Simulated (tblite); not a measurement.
## C₄H₉NOSi₂: geometry relaxation

C₄H₉NOSi₂, computed with GFN2-xTB geometry optimisation, gas phase (tblite 0.8.0).

It belongs to a series of runs on one base structure; here: P replaced by N.

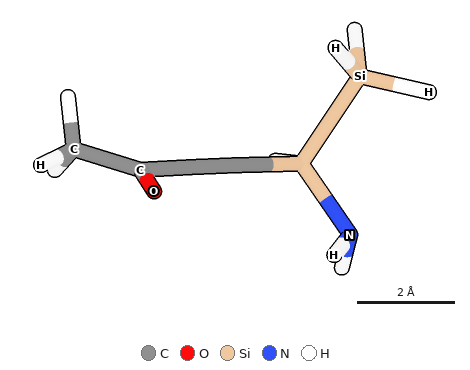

**Figure 1.** The starting structure (stick view, seen at a tilt).

Input:
```
{"job": {"kind": "relax", "xc": "GFN2-xTB", "basis": "xTB"}, "charge": 0, "multiplicity": 1}
C      3.636500    -0.366200    -0.184100
C      2.579100     0.038000     0.767100
O      2.921600     0.290500     1.983400
C      1.192000     0.159000     0.443800
C      0.022100     0.266100     0.196500
Si    -1.752000     0.454700    -0.182100
N     -2.413500     1.898000     0.677100
Si    -2.790700    -1.388600     0.513500
H      3.601900    -1.426200    -0.456100
H      4.646400    -0.187200     0.242800
H      3.579400     0.209400    -1.127800
H     -1.923600     0.612000    -1.627200
H     -2.560600     2.700100     0.013600
H     -1.662300     2.163000     1.353200
H     -1.817400    -2.188800     1.276400
H     -3.314100    -2.158600    -0.636100
H     -3.951800    -1.063200     1.385300
```

The first line tells a small driver script what to run in tblite; the rest is the geometry in Å.

Machine: 1 CPU thread, shared host.

Launched with:
```bash
OMP_NUM_THREADS=1 python <driver script> task.json out
```

Output:
```
step      E/eV     max force
  0    -639.39641    4.939
  1    -639.65285    4.554
  2    -639.80384    1.875
  3    -639.81937    1.811
  4    -639.86448    0.624
  5    -639.89864    0.515
  6    -639.93592    0.780
  7    -639.95747    0.495
  8    -639.97188    0.374
  9    -639.98326    0.354
 10    -639.99160    0.368
 11    -639.99748    0.230
 12    -640.00142    0.184
 13    -640.00428    0.194
 14    -640.00596    0.113
 15    -640.00696    0.075
 16    -640.00787    0.069
 17    -640.00890    0.125
 18    -640.01001    0.130
 19    -640.01107    0.083
 20    -640.01206    0.091
 21    -640.01305    0.107
 22    -640.01414    0.137
 23    -640.01533    0.117
 24    -640.01671    0.092
 25    -640.01834    0.119
 26    -640.02013    0.159
 27    -640.02181    0.134
 28    -640.02329    0.097
 29    -640.02486    0.101
 30    -640.02705    0.149
 31    -640.02996    0.193
 32    -640.03307    0.214
 33    -640.03551    0.270
 34    -640.03749    0.270
 35    -640.03836    0.518
 36    -640.04495    0.174
 37    -640.04838    0.139
 38    -640.05364    0.119
 39    -640.05461    0.093
 40    -640.05623    0.173
 41    -640.05876    0.154
 42    -640.06303    0.124
 43    -640.06464    0.148
 44    -640.06599    0.168
 45    -640.06784    0.115
 46    -640.07301    0.166
 47    -640.07515    0.118
 48    -640.07703    0.107
 49    -640.07763    0.092
 50    -640.07798    0.131
 51    -640.07846    0.052
 52    -640.07879    0.047
 53    -640.07907    0.042
 54    -640.07940    0.048
 55    -640.07972    0.055
 56    -640.08007    0.051
 57    -640.08037    0.054
 58    -640.08066    0.043
 59    -640.08094    0.044
 60    -640.08118    0.037
 61    -640.08135    0.032
 62    -640.08150    0.038
 63    -640.08164    0.039
 64    -640.08178    0.035
 65    -640.08189    0.028
 66    -640.08198    0.020
 67    -640.08204    0.019
 68    -640.08210    0.019
 69    -640.08215    0.019
 70    -640.08220    0.023
 71    -640.08226    0.033
 72    -640.08235    0.036
 73    -640.08244    0.027
 74    -640.08254    0.023
 75    -640.08261    0.019
 76    -640.08268    0.022
 77    -640.08276    0.024
 78    -640.08283    0.019
 79    -640.08287    0.013
 80    -640.08289    0.011
 81    -640.08290    0.010
 82    -640.08292    0.012
 83    -640.08295    0.012
 84    -640.08299    0.013
 85    -640.08302    0.013
 86    -640.08304    0.014
 87    -640.08306    0.012
 88    -640.08309    0.017
 89    -640.08313    0.022
 90    -640.08316    0.017
 91    -640.08318    0.008
```

Trajectory as extended XYZ (Å, eV, eV/Å), 6 of the 92 frames kept, from step=0 to step=91:
```
17
Properties=species:S:1:pos:R:3:forces:R:3 step=0 energy=-639.39641
C     3.6365   -0.3662   -0.1841    0.8630   0.1630  -1.1260
C     2.5791    0.0380    0.7671    0.9620   0.8260   4.7730
O     2.9216    0.2905    1.9834   -1.1680  -0.6830  -3.6560
C     1.1920    0.1590    0.4438    1.6900  -0.3250  -0.2680
C     0.0221    0.2661    0.1965   -0.2750   0.2370  -0.2790
Si   -1.7520    0.4547   -0.1821   -1.0420   1.6250   0.0240
N    -2.4135    1.8980    0.6771    1.5510   0.1320  -0.9880
Si   -2.7907   -1.3886    0.5135   -0.9000  -0.9420   0.6930
H     3.6019   -1.4262   -0.4561   -0.3020   0.1420   0.1320
H     4.6464   -0.1872    0.2428   -0.7360  -0.0310   0.0050
H     3.5794    0.2094   -1.1278   -0.1590  -0.2470   0.3770
H    -1.9236    0.6120   -1.6272    0.2170   0.2250  -0.1620
H    -2.5606    2.7001    0.0136    0.2060  -0.9360   1.1160
H    -1.6623    2.1630    1.3532   -1.1090   0.1340  -0.5890
H    -1.8174   -2.1888    1.2764   -0.2350  -0.1280  -0.0770
H    -3.3141   -2.1586   -0.6361    0.1210   0.0230   0.2410
H    -3.9518   -1.0632    1.3853    0.3160  -0.2160  -0.2160
17
Properties=species:S:1:pos:R:3:forces:R:3 step=18 energy=-640.01001
C     3.6335   -0.3511   -0.1866    0.0300  -0.0120  -0.0280
C     2.6203    0.0557    0.8562    0.1110  -0.0100   0.0520
O     2.9086    0.2935    2.0083   -0.0390  -0.0050  -0.0780
C     1.2687    0.1445    0.3791   -0.0920   0.0270   0.0230
C     0.1076    0.2726    0.0570    0.1250   0.0050   0.0360
Si   -1.7222    0.4743   -0.2309   -0.0420   0.0320  -0.0220
N    -2.2608    1.9059    0.5811   -0.0110  -0.0120  -0.0050
Si   -2.8077   -1.4128    0.5557    0.0070   0.0020   0.0050
H     3.5011   -1.4047   -0.4288   -0.0640  -0.0070   0.0040
H     4.6409   -0.2053    0.1957   -0.0080   0.0130   0.0390
H     3.4971    0.2238   -1.0991   -0.0440   0.0190  -0.0150
H    -1.8471    0.7320   -1.6744   -0.0080   0.0130  -0.0020
H    -2.5727    2.7064    0.0571    0.0380  -0.0250  -0.0370
H    -1.7821    2.2149    1.4112   -0.0170  -0.0540   0.0220
H    -1.9131   -2.2928    1.3102    0.0240  -0.0160   0.0180
H    -3.3185   -2.2043   -0.5686   -0.0020  -0.0110  -0.0290
H    -3.9604   -1.1406    1.4165   -0.0070   0.0410   0.0160
17
Properties=species:S:1:pos:R:3:forces:R:3 step=36 energy=-640.04495
C     3.5679   -0.3527   -0.2029    0.0320  -0.0090   0.0410
C     2.6465    0.1015    0.9100    0.0820   0.0140   0.0040
O     3.0024    0.3394    2.0415    0.0470  -0.0330  -0.1150
C     1.2846    0.2174    0.4786   -0.1270  -0.0090  -0.1190
C     0.1532    0.3161    0.0561    0.1180  -0.0630   0.0440
Si   -1.6728    0.4450   -0.2836   -0.0810   0.0620  -0.0050
N    -2.3052    1.8445    0.5123   -0.0210   0.1160  -0.0040
Si   -2.7651   -1.4113    0.5540    0.0340   0.0460  -0.0200
H     3.3332   -1.3873   -0.4564   -0.0120   0.0550   0.0130
H     4.6062   -0.2899    0.1153   -0.0240   0.0080   0.0230
H     3.4122    0.2558   -1.0936   -0.0100  -0.0280   0.0690
H    -1.8174    0.7451   -1.7181    0.0480  -0.0270   0.0680
H    -2.2684    2.7335    0.0370    0.0260  -0.0310   0.0540
H    -2.0984    1.9828    1.4908   -0.0660  -0.0360  -0.0810
H    -1.9012   -2.3020    1.3318    0.0120   0.0170   0.0320
H    -3.3013   -2.2243   -0.5402   -0.0430  -0.0140  -0.0200
H    -3.8834   -1.0014    1.4067   -0.0170  -0.0680   0.0160
17
Properties=species:S:1:pos:R:3:forces:R:3 step=55 energy=-640.07972
C     3.5720   -0.3689   -0.2228    0.0160  -0.0060  -0.0080
C     2.6713    0.1188    0.8871    0.0020  -0.0160  -0.0210
O     3.0567    0.4031    1.9967    0.0020   0.0100   0.0060
C     1.2959    0.2104    0.4833    0.0290   0.0020   0.0120
C     0.1424    0.2955    0.1272   -0.0180   0.0030  -0.0070
Si   -1.6743    0.4607   -0.2715   -0.0110  -0.0250  -0.0050
N    -2.3438    1.8846    0.4376   -0.0140   0.0000  -0.0330
Si   -2.7730   -1.3914    0.5656    0.0230  -0.0140  -0.0210
H     3.2837   -1.3824   -0.4975   -0.0020   0.0000  -0.0080
H     4.6088   -0.3588    0.1021    0.0120   0.0000   0.0180
H     3.4501    0.2647   -1.0992   -0.0010  -0.0040  -0.0040
H    -1.7005    0.7247   -1.7196   -0.0110  -0.0010   0.0540
H    -1.9753    2.7822    0.1655   -0.0170   0.0140   0.0110
H    -2.5549    1.8921    1.4222   -0.0090   0.0150   0.0060
H    -1.8597   -2.2367    1.3407   -0.0170  -0.0110   0.0010
H    -3.3050   -2.2187   -0.5217    0.0070   0.0080   0.0030
H    -3.9014   -1.0680    1.4439    0.0090   0.0240  -0.0060
17
Properties=species:S:1:pos:R:3:forces:R:3 step=73 energy=-640.08244
C     3.5932   -0.3780   -0.2265    0.0010  -0.0020  -0.0010
C     2.6832    0.1156    0.8724   -0.0020  -0.0080   0.0100
O     3.0650    0.4110    1.9807    0.0020   0.0120   0.0180
C     1.3058    0.2050    0.4731    0.0250   0.0080  -0.0050
C     0.1454    0.3042    0.1429   -0.0160   0.0060  -0.0090
Si   -1.6743    0.4650   -0.2491    0.0050  -0.0030  -0.0040
N    -2.3673    1.8879    0.4391   -0.0040  -0.0080  -0.0060
Si   -2.7682   -1.3972    0.5673    0.0000   0.0170  -0.0020
H     3.3044   -1.3901   -0.5050   -0.0060   0.0010  -0.0150
H     4.6254   -0.3721    0.1143    0.0020  -0.0010   0.0060
H     3.4867    0.2580   -1.1031   -0.0020  -0.0080  -0.0120
H    -1.7093    0.7282   -1.6958    0.0080  -0.0040   0.0210
H    -2.0132    2.7889    0.1594   -0.0060   0.0070   0.0000
H    -2.6010    1.9096    1.4185    0.0020  -0.0110   0.0000
H    -1.8826   -2.2639    1.3491    0.0030  -0.0020  -0.0050
H    -3.3013   -2.2054   -0.5322    0.0010  -0.0080  -0.0060
H    -3.8988   -1.0547    1.4344   -0.0130   0.0050   0.0090
17
Properties=species:S:1:pos:R:3:forces:R:3 step=91 energy=-640.08318
C     3.5963   -0.3859   -0.2287   -0.0010   0.0000   0.0000
C     2.6951    0.1249    0.8703    0.0010  -0.0020  -0.0010
O     3.0823    0.4249    1.9756    0.0050   0.0050  -0.0020
C     1.3178    0.2228    0.4736    0.0030  -0.0010   0.0070
C     0.1541    0.3194    0.1537   -0.0020   0.0010  -0.0020
Si   -1.6650    0.4652   -0.2452   -0.0030  -0.0040  -0.0010
N    -2.3857    1.8756    0.4398    0.0060   0.0040   0.0010
Si   -2.7696   -1.3920    0.5660   -0.0010  -0.0030   0.0010
H     3.2875   -1.3913   -0.5105    0.0020   0.0020   0.0010
H     4.6284   -0.3989    0.1129   -0.0030  -0.0060   0.0000
H     3.5026    0.2517   -1.1060   -0.0020   0.0010   0.0020
H    -1.6845    0.7275   -1.6914   -0.0050   0.0030   0.0030
H    -2.0477    2.7840    0.1644   -0.0030   0.0070  -0.0010
H    -2.6230    1.8893    1.4187    0.0010  -0.0030  -0.0050
H    -1.8913   -2.2644    1.3499    0.0020   0.0000  -0.0010
H    -3.3037   -2.2000   -0.5337    0.0010  -0.0010  -0.0020
H    -3.9007   -1.0407    1.4304   -0.0010  -0.0020   0.0000
```

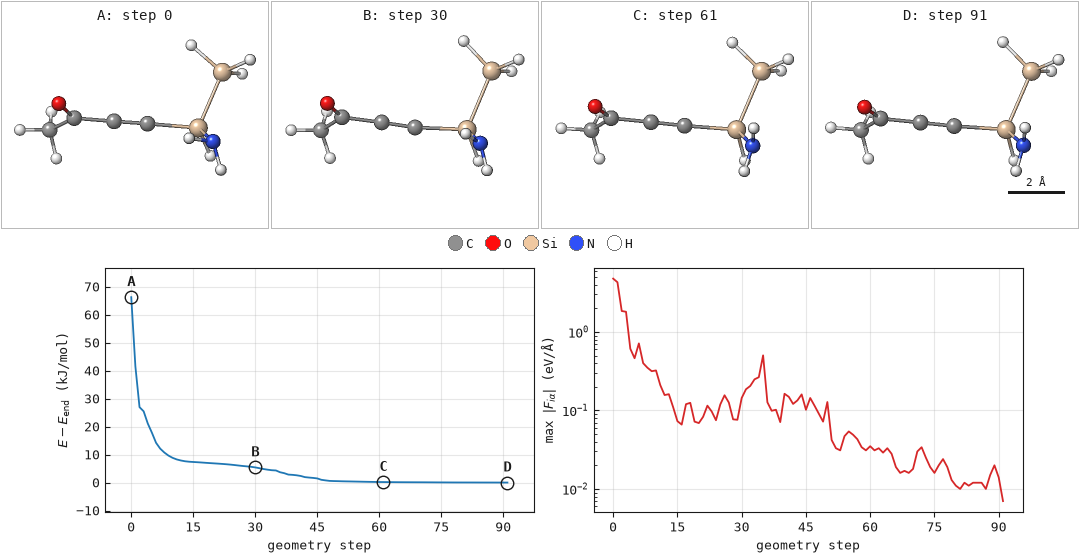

**Figure 2.** Frames of the relaxation (ball-and-stick view, seen at a tilt) above the curves, on which the letters mark them (steps are counted from 0).

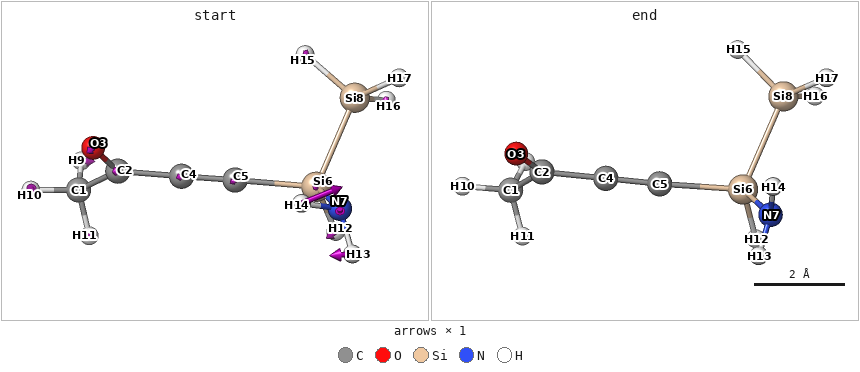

**Figure 3.** Before (left) and after (right) the relaxation, at one scale (ball-and-stick view, seen at a tilt). The pink arrows give the displacements, at true length. After 91 geometry steps the energy has fallen by 66.3 kJ/mol. The largest force component goes from 4.8 to 0.007 eV/Å. The atom that moves furthest after the best rigid fit is H14 (1.00 Å). By element the largest moves are H 1.00 Å, N 0.24 Å, O 0.21 Å, C 0.18 Å, Si 0.11 Å. Among the contacts that change: Si6–Si8 2.227 → 2.308 Å, C2–O3 1.289 → 1.209 Å, Si6–N7 1.805 → 1.726 Å, C5–Si6 1.824 → 1.868 Å. Among the angles that change: Si6–N7–H14 104.3° → 119.7°, C1–C2–C4 124.9° → 113.2°, Si8–Si6–H12 110.0° → 118.9°. (Atoms are counted from 1 in the order of the input.)

Results in brief:

- outcome: converged
- total energy: −640.0832 eV
- wall time: 1.3 s
- peak memory: 0.18 GiB

Hardware: one thread of Arm Neoverse N1. The machine was shared with other jobs.
